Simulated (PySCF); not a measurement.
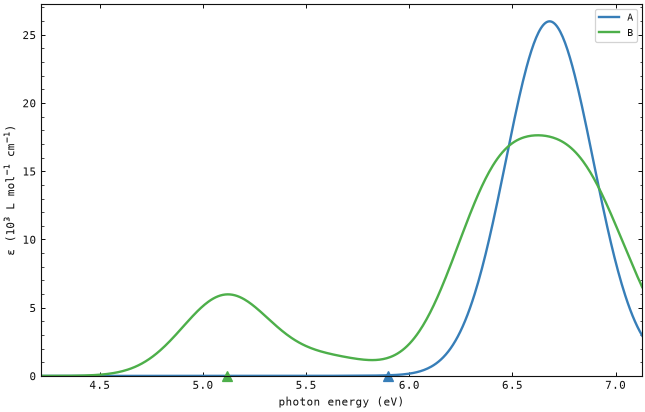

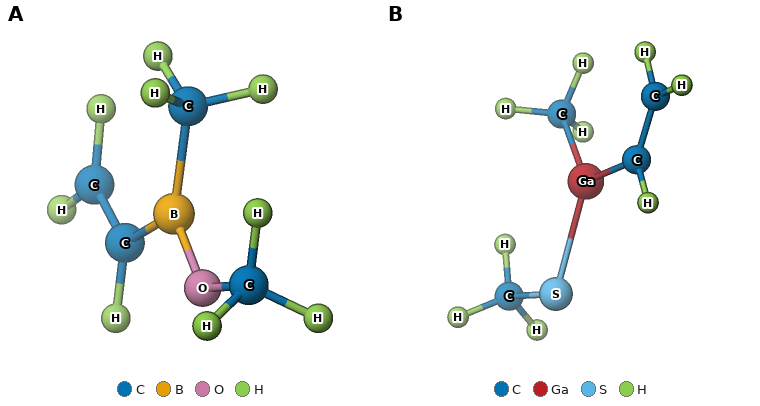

Related molecules: A is C₄H₉BO, SMILES C=CB(C)OC; B is C₄H₉GaS, SMILES C=[CH][Ga]([CH3])[S]C, singlet. Vertical TDDFT absorption, ωB97X-D/def2-SVPD, PySCF, at a GFN2-xTB geometry (no frequency check); Gaussians of 1/e half-width 0.30 eV, triangles mark S1, and the range ends where the computed states of one molecule run out.

> How does the lowest singlet move?

A: 5.89 eV (f = 0.000, mainly HOMO−1 → LUMO (95 %)); B: 5.11 eV (f = 0.109, mainly HOMO → LUMO (92 %)). From A to B it shifts 0.78 eV to the red, but one of these states is bright and the other nearly dark, so it isn't one band that moves.

> And the brightest state of each within the range drawn?

A: S2 at 6.68 eV, f = 0.48; B: S6 at 6.44 eV, f = 0.23.

Caveats, for all or some of the runs: core orbitals are frozen in the response; one conformer of a flexible molecule; the tight-binding geometry is rougher than a DFT one and adds to the error.

Of two timed runs behind this (TDDFT wB97X-D/def2-SVPD; inputs of 15 atoms), the shorter took 27 s of wall time and the longer 45 s, on one thread of Arm Neoverse V1. The hosts were shared with other jobs, which can slow a run.
